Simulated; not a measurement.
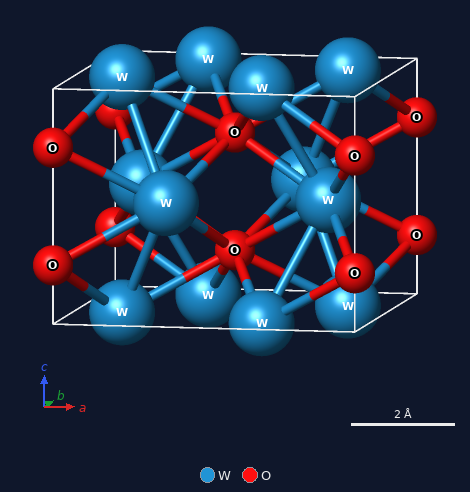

*The input geometry (ball-and-stick view of the cell 2 times as large as that of the calculation, set on its symmetry axes, seen slightly off an axis).*

## W2O: single-point calculation

W2O (I4/mcm, 6 atoms in the cell), computed with DFT PBE, scalar-relativistic, plane waves, PAW, spin-polarised.

The structure was made by swapping elements on the sites of another compound; it need not be a known phase. It belongs to a series of runs on one base structure; here: Th2Ag type (I4/mcm, No. 140). Figures and captions count atoms from 1; the log counts them from 0 in places.

### The input
```yaml
crystal:
  lattice:
    - [-2.9948654491, 2.9948654491, 2.3056242503]
    - [2.9948654491, -2.9948654491, 2.3056242503]
    - [2.9948654491, 2.9948654491, -2.3056242503]
  atoms:
    - { symbol: W, position: [0.1585, 0.6585, 0.817] }
    - { symbol: W, position: [0.6585, 0.8415, 0.5] }
    - { symbol: W, position: [0.8415, 0.3415, 0.183] }
    - { symbol: W, position: [0.3415, 0.1585, 0.5] }
    - { symbol: O, position: [0.75, 0.75, 0.0] }
    - { symbol: O, position: [0.25, 0.25, 0.0] }
basis:
  ecutwfc: 420
kpoints:
  mp_grid: { grid: [6, 6, 6] }
hamiltonian:
  xc: pbe
scf:
  occupations: { method: gaussian, width: 0.1 }
  lower_state_search: "off"
output:
  forces: true
  stress: true
  eigenvalues: true
  populations: true
magnetization:
  spin_polarized: true
```

Run as:
```bash
dft run input.yaml --threads 1 --pin off --max-ram 2560MiB --backend cpu --events-out ev --progress --plain --runs-dir out
```

### What the program printed
```
band count auto-derived: 48 (N_el = 68.0; filled up to band 34; 41 by the electrons, moments and atoms)
Engine: dft, x86_64-unknown-linux-gnu
Pseudopotentials: kind: paw
Pseudopotential: W, paw, valence charge 14, recommended cutoff 420 eV (normal), W.paw
Pseudopotential: O, paw, valence charge 6, recommended cutoff 420 eV (normal), O.paw
Functional definition: PBE
  parameter kappa = 0.804
  parameter beta = 0.06672455060314922
  exchange = pbe_x(kappa = kappa, mu = beta*pi^2/3)
  correlation = pbe_c(beta = beta)
Crystal: 6 atoms, lattice volume = 82.719 Å³
Basis set: ecut = 420 eV, 1599 PW (Γ), exchange–correlation on 72×72×72 points (8 copies of the dense FFT grid, shifted against one another)
Bands: 48, of which v1, the nominal top of the filled ones, is band 34 counted from 1 (33 counted from 0)
Symmetry: 16 space group operations
Space group: I4/mcm (ITA 140), of the structure as read, at distance tolerance 4.4e-5 Å
k-points: 30 of 216
Non-local potential: W, projectors of the file, l = 0: 3, l = 1: 2, l = 2: 2, l = 3: 1
Non-local potential: O, projectors of the file, l = 0: 2, l = 1: 2, l = 2: 1
PAW form: soft (Blöchl's): semilocal exchange-correlation on the pseudo side does not see the compensation charge
PAW one-centre angular grid: W, 590 points (default); XC on 64 Gauss nodes
PAW one-centre angular grid: O, 110 points (default); XC on 64 Gauss nodes
Initial density: superposition of atomic densities (chi_scale 0.1, normalization cell, long waves kept (reshape's long-wave potential 0.03 eV rms))
Initial wavefunctions: pseudopotential atomic-orbital guess
Functional: x = pbe(κ = 0.804, μ = 0.2195149727645171), c = pbe(β = 0.06672455060314922)
SCF iter   1: F=—  HF=-42671.766316 eV  |F-HF|=—  |Δ(HF+E_count)|=         —  Δρ=8.05e-2 (↑8.05e-2 ↓8.05e-2)  dr2=3.81e1  dr2_m=0.00e0  M=0.000 μB ∫|m|=0.000 μB  β_m=0.30  ethr=3.10e-3  ⟨swp⟩=5.7  Hψ=5907  notcnv=0  defer=7
preconditioner: auto → Kerker (q_TF=auto, 2.641 Å⁻¹)  [metal: Δε(μ)=0.084 eV  Ē_g=7.873 eV  σ=0.100 eV  W_gap=0.44  n_scr=16 (ndim 8)  ℏωp=24.5 eV  f_vac=0.000  D(μ)=2.53/eV (n_scr^D=16)]
spin=Collinear: Kerker preconditioning applied to the charge; magnetization (m = ρ↑ − ρ↓) channel mixes plain (no charge-response kernel on spin).
SCF iter   2: F=—  HF=-42667.948170 eV  |F-HF|=—  |Δ(HF+E_count)|=    3.82e0  Δρ=3.07e-2 (↑3.07e-2 ↓3.07e-2)  dr2=5.05e0  dr2_m=0.00e0  M=0.000 μB ∫|m|=0.000 μB  β_m=0.32  ethr=3.10e-3  ⟨swp⟩=3.0  Hψ=2573  notcnv=0  defer=193
SCF iter   3: F=—  HF=-42667.241509 eV  |F-HF|=—  |Δ(HF+E_count)|=   7.07e-1  Δρ=2.16e-2 (↑2.16e-2 ↓2.16e-2)  dr2=3.06e0  dr2_m=0.00e0  M=0.000 μB ∫|m|=0.000 μB  β_m=0.49  ethr=3.10e-3  ⟨swp⟩=2.1  Hψ=1876  notcnv=0  defer=174
SCF iter   4: F=—  HF=-42660.117872 eV  |F-HF|=—  |Δ(HF+E_count)|=    7.12e0  Δρ=7.18e-2 (↑7.18e-2 ↓6.49e-2)  dr2=2.63e-1  dr2_m=3.43e0  M=8.222 μB ∫|m|=8.222 μB  ethr=3.10e-3  ⟨swp⟩=2.3  Hψ=1952  notcnv=0  defer=174
Mixer restart at iter 4: flushing history
SCF iter   5: F=—  HF=-42664.972239 eV  |F-HF|=—  |Δ(HF+E_count)|=         —  Δρ=4.28e-2 (↑4.07e-2 ↓4.28e-2)  dr2=1.26e-1  dr2_m=1.30e0  M=3.139 μB ∫|m|=3.148 μB  β_m=0.58  ethr=3.87e-4  ⟨swp⟩=3.7  Hψ=6573  notcnv=0  defer=358
SCF iter   6: F=—  HF=-42665.761144 eV  |F-HF|=—  |Δ(HF+E_count)|=   7.89e-1  Δρ=2.64e-2 (↑2.63e-2 ↓2.64e-2)  dr2=1.01e-1  dr2_m=5.18e-1  M=2.080 μB ∫|m|=2.090 μB  β_m=0.79  ethr=1.85e-4  ⟨swp⟩=2.5  Hψ=4659  notcnv=0  defer=266
SCF iter   7: F=—  HF=-42666.314512 eV  |F-HF|=—  |Δ(HF+E_count)|=   5.53e-1  Δρ=7.59e-3 (↑7.59e-3 ↓5.69e-3)  dr2=1.15e-1  dr2_m=4.12e-3  M=0.352 μB ∫|m|=0.388 μB  β_m=0.68  ethr=1.49e-4  ⟨swp⟩=2.0  Hψ=5070  notcnv=0  defer=266
SCF iter   8: F=—  HF=-42666.299732 eV  |F-HF|=—  |Δ(HF+E_count)|=   1.48e-2  Δρ=2.43e-3 (↑1.94e-3 ↓2.43e-3)  dr2=4.17e-3  dr2_m=2.74e-3  M=0.264 μB ∫|m|=0.303 μB  β_m=0.71  ethr=1.49e-4  ⟨swp⟩=2.0  Hψ=4867  notcnv=0  defer=264
SCF iter   9: F=—  HF=-42666.303756 eV  |F-HF|=—  |Δ(HF+E_count)|=   4.02e-3  Δρ=1.17e-3 (↑1.17e-3 ↓1.16e-3)  dr2=2.52e-4  dr2_m=9.77e-4  M=0.178 μB ∫|m|=0.200 μB  β_m=0.86  ethr=6.13e-6  ⟨swp⟩=2.0  Hψ=3509  notcnv=0  defer=264
SCF iter  10: F=—  HF=-42666.306118 eV  |F-HF|=—  |Δ(HF+E_count)|=   2.36e-3  Δρ=3.66e-4 (↑3.24e-4 ↓3.66e-4)  dr2=4.73e-6  dr2_m=8.78e-5  M=0.047 μB ∫|m|=0.054 μB  β_m=0.93  ethr=3.71e-7  ⟨swp⟩=2.2  Hψ=4641  notcnv=0  defer=264
Mixer restart at iter 10: flushing history
SCF iter  11: F=—  HF=-42666.306303 eV  |F-HF|=—  |Δ(HF+E_count)|=         —  Δρ=4.64e-5 (↑4.64e-5 ↓4.64e-5)  dr2=1.49e-5  dr2_m=0.00e0  M=0.000 μB ∫|m|=0.000 μB  β_m=0.93  ethr=6.96e-9  ⟨swp⟩=5.0  Hψ=3937  notcnv=0  defer=68
SCF iter  12: F=—  HF=-42666.306303 eV  |F-HF|=—  |Δ(HF+E_count)|=   4.72e-7  Δρ=6.72e-5 (↑6.72e-5 ↓6.72e-5)  dr2=1.16e-5  dr2_m=0.00e0  M=0.000 μB ∫|m|=0.000 μB  β_m=0.73  ethr=6.96e-9  ⟨swp⟩=2.0  Hψ=2230  notcnv=0  defer=70
SCF iter  13: F=—  HF=-42666.306301 eV  |F-HF|=—  |Δ(HF+E_count)|=   1.86e-6  Δρ=1.61e-5 (↑1.61e-5 ↓1.61e-5)  dr2=1.97e-6  dr2_m=0.00e0  M=0.000 μB ∫|m|=0.000 μB  β_m=0.75  ethr=6.96e-9  ⟨swp⟩=2.0  Hψ=1807  notcnv=0  defer=70
SCF iter  14: F=—  HF=-42666.306301 eV  |F-HF|=—  |Δ(HF+E_count)|=   3.23e-7  Δρ=4.05e-6 (↑4.05e-6 ↓4.05e-6)  dr2=1.38e-7  dr2_m=0.00e0  M=0.000 μB ∫|m|=0.000 μB  β_m=0.84  ethr=2.90e-9  ⟨swp⟩=1.5  Hψ=1335  notcnv=0  defer=70
SCF iter  15: F=-42666.306301 eV  HF=-42666.306301 eV  |F-HF|=1.44e-9  |Δ(HF+E_count)|=   2.51e-8  Δρ=6.19e-7 (↑6.19e-7 ↓6.19e-7)  dr2=2.11e-9  dr2_m=0.00e0  M=0.000 μB ∫|m|=0.000 μB  ethr=1.47e-10  ⟨swp⟩=9.1  Hψ=4867  notcnv=0
SCF 1 converged in 15 iterations: F = -42666.306301 eV  dr2 = 2.11e-9
  greatest PAW one-centre occupation: 0.999 electrons in one spin orbital (limit 2), on the W atom at site 3 (counted from 0), in its partial waves of l = 0
```

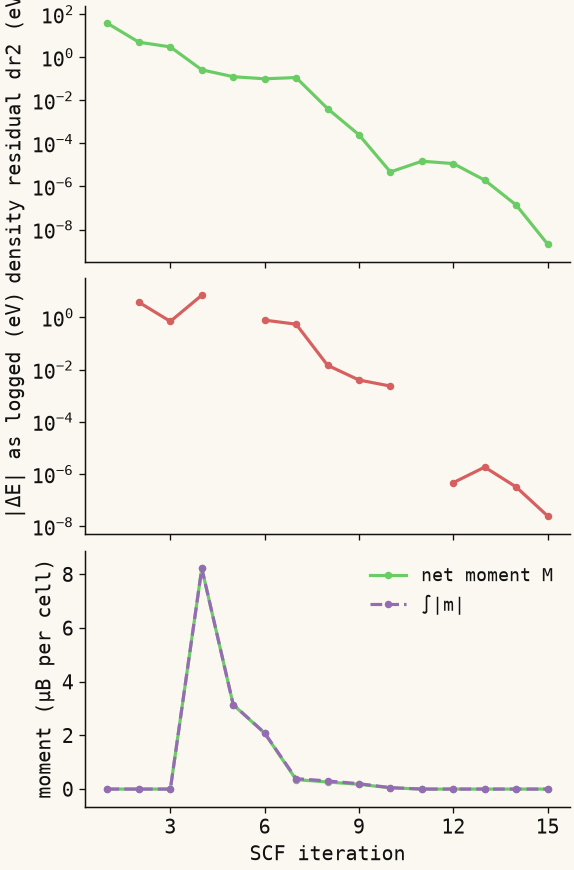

*Convergence of the self-consistent field: density residual dr2, size of the energy change and magnetic moment against the SCF iteration.*

The residual comes down, with one marked jump up, by a factor of about 3, at step 11. The net moment starts and ends at 0.0 μB per cell, with excursions between 0.0 and 8.2 on the way, and ∫|m| falls to zero.

```
SCF converged after 15 iterations
Magnetization: 0.0000 μB (34.0000 up, 34.0000 down)
Absolute magnetization: 0.0000 μB (∫|ρ↑−ρ↓|)
Spin contamination: 0.0000 ħ² per cell (⟨S²⟩ above its minimum at these occupations)
Per-site moments (μB) at R_I (Å): [(0.0, 1.0447189113972288), (0.0, 1.0447189113972286), (0.0, 1.0447189113972286), (0.0, 1.0447189113972286), (0.0, 0.9510700032487501), (0.0, 0.9510700032487501)]
Free energy (F): -42666.306301 eV
Harris-Foulkes:  -42666.306301 eV  (|F-HF|=1.44e-9)
Internal energy: -42666.270962 eV  (E = F + TS)
E sigma→0 (E₀):  -42666.288632 eV
Entropy (-TS):   -0.035338 eV (-5.890 meV/atom)
Fermi energy:    18.992706 eV
--- Per-component energies (eV) ---
  E_band       = -426.325851
  E_kinetic    = 2130.797964
  E_local      = -3073.150921  (includes V_loc(G=0)·N_el)
  E_nonlocal   = 101.143743
  E_hartree    = 1057.927153
  E_xc         = -1207.089874
  E_vxc        = -1132.797489  (∫ρ·V_xc dr)
  E_paw        = -34563.181286  (= ΣΔE_a)
  E_vpaw       = -568.177638  (= ΣTr[D̂ρ^β])
  E_aug_tail   = 0.004225  (compensation charges beyond the density's cutoff)
  E_ewald      = -7112.721965
  E_smearing   = -0.035338  (= −TS)
  E_closure    = -0.000000  (closes the sum)
  Σ components = -42666.306301   (vs F -42666.306301, Δ=0.00e0)
--- Forces (eV/Å), atoms counted from 1 ---
  atom   1  W      0.16746315     0.16746315     0.00000000
  atom   2  W     -0.16746315     0.16746315    -0.00000000
  atom   3  W     -0.16746315    -0.16746315     0.00000000
  atom   4  W      0.16746315    -0.16746315     0.00000000
  atom   5  O     -0.00000000     0.00000000     0.00000000
  atom   6  O      0.00000000     0.00000000     0.00000000
  max |Σ_I F_I| component: 5.20e-17 eV/Å
--- Stress (GPa, compression-positive) ---
      -26.510777       0.000000      -0.000000
        0.000000     -26.510777      -0.000000
        0.000000       0.000000       3.440476
  P = ⅓ Tr σ = -16.5270 GPa (-165.270 kbar)
--- Band table (eV; the first three rows and the last of 60) ---
  k-point 0 ↑: bands = ["-55.4616", "-55.4086", "-55.3498", "-55.3498", "-19.9169", "-19.9169", "-19.8331", "-19.8280", "-19.7535", "-19.7514", "-19.7452", "-19.7452", "-19.4986", "-19.1178", "-19.1178", "-19.1032", "-1.3527", "0.3672", "11.7120", "12.0272", "12.2725", "12.2725", "13.6547", "13.6547", "15.1910", "15.1910", "15.5423", "15.9942", "16.8346", "17.6573", "18.5530", "18.6212", "18.6212", "18.6396", "18.8015", "19.0465", "20.4347", "20.4347", "20.4554", "20.4554", "20.6501", "21.7283", "21.7283", "22.6043", "23.1187", "24.0355", "26.8778", "26.8778"]
  k-point 1 ↑: bands = ["-55.4571", "-55.4078", "-55.3552", "-55.3498", "-19.9352", "-19.9154", "-19.8339", "-19.7902", "-19.7699", "-19.7679", "-19.7457", "-19.7371", "-19.4384", "-19.1616", "-19.1189", "-19.1171", "-1.3062", "0.3892", "11.1541", "11.8358", "12.4592", "12.9651", "13.4064", "13.6976", "14.8785", "15.1846", "15.5487", "15.8868", "17.1332", "17.5617", "18.3607", "18.5876", "18.6610", "18.7190", "18.7758", "19.1822", "20.3315", "20.3658", "20.5793", "20.8550", "21.0686", "21.3571", "21.6180", "22.3254", "23.1148", "24.3100", "25.7303", "27.0490"]
  k-point 2 ↑: bands = ["-55.4470", "-55.4043", "-55.3689", "-55.3498", "-19.9276", "-19.9036", "-19.8524", "-19.8459", "-19.8037", "-19.7468", "-19.7104", "-19.6739", "-19.3312", "-19.2622", "-19.1596", "-19.1213", "-1.2116", "0.4337", "10.6353", "11.6378", "12.6398", "12.9918", "13.5850", "13.7939", "14.8115", "15.1265", "15.4278", "15.5584", "17.3345", "17.6314", "18.0471", "18.6350", "18.8119", "18.9712", "19.0946", "19.4364", "20.0873", "20.2367", "20.5985", "21.0372", "21.1005", "21.3548", "21.7190", "21.8524", "23.1341", "23.7929", "25.1611", "27.4671"]
  k-point 29 ↓: bands = ["-55.3989", "-55.3989", "-55.3976", "-55.3751", "-20.0279", "-20.0202", "-19.8215", "-19.8128", "-19.8128", "-19.6686", "-19.5735", "-19.4845", "-19.3217", "-19.3217", "-19.2423", "-19.2423", "-1.0095", "0.5389", "10.8884", "11.2066", "11.2066", "12.9895", "12.9895", "14.8642", "15.1124", "15.4276", "15.8460", "15.8460", "16.5197", "17.2481", "17.4139", "18.4096", "18.4721", "18.8164", "18.8164", "19.5539", "19.5539", "20.8513", "21.2322", "21.5420", "21.8233", "22.1628", "22.1628", "22.8418", "23.0378", "23.0378", "24.5737", "24.5737"]
--- Löwdin populations: 6 sites ---
  site symbol       q [e]    m [muB]
     0      W     13.5626     0.0000
     1      W     13.5626     0.0000
     2      W     13.5626     0.0000
     3      W     13.5626     0.0000
     4      O      6.6331     0.0000
     5      O      6.6331     0.0000
  spilling = 0.007109 (of n_electrons = 68.000000)
```

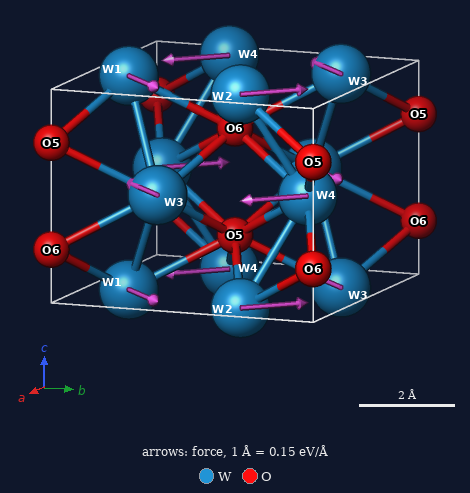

*Forces on the atoms as pink arrows (ball-and-stick view of the cell 2 times as large as that of the calculation, set on its symmetry axes, seen slightly off an axis; atoms are numbered from 1 in the order of the input).*

The largest act on all 4 W atoms (0.24 eV/Å). The geometry is not a stationary point of this energy.

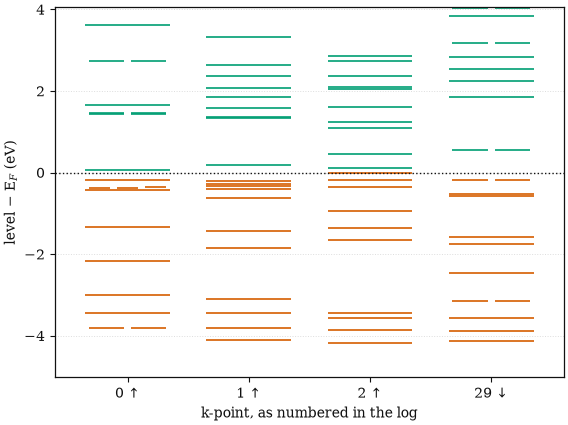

*Kohn–Sham levels near the Fermi level (dotted) at the few k-points that the log prints; levels within 0.02 eV of each other stand side by side.*

The system is metallic on the full mesh.

### Results in brief

| quantity | value |
| --- | --- |
| outcome | converged |
| space group (tolerance 0.01 Å) | I4/mcm (140) |
| electrons treated | 68 |
| free energy | −42666.3063 eV |
| Fermi energy | 18.993 eV |
| gap on the k-point mesh | none (metallic) |
| net moment of the cell | 0.00 μB |
| integrated absolute moment | 0.00 μB |
| pressure | −16.53 GPa |
| largest force (length of the vector) | 0.237 eV/Å |
| hardware | 1 thread of Intel Xeon @ 2.50GHz (Skylake/Cascade Lake), 192 GiB of memory available, shared host |
| wall time | 20 s |
| peak memory | 0.52 GiB |

### Remarks

Warnings of the run: spin is on but no starting moments are given; the state was not tested for a lower one. Spin–orbit coupling is left out, which matters for W.
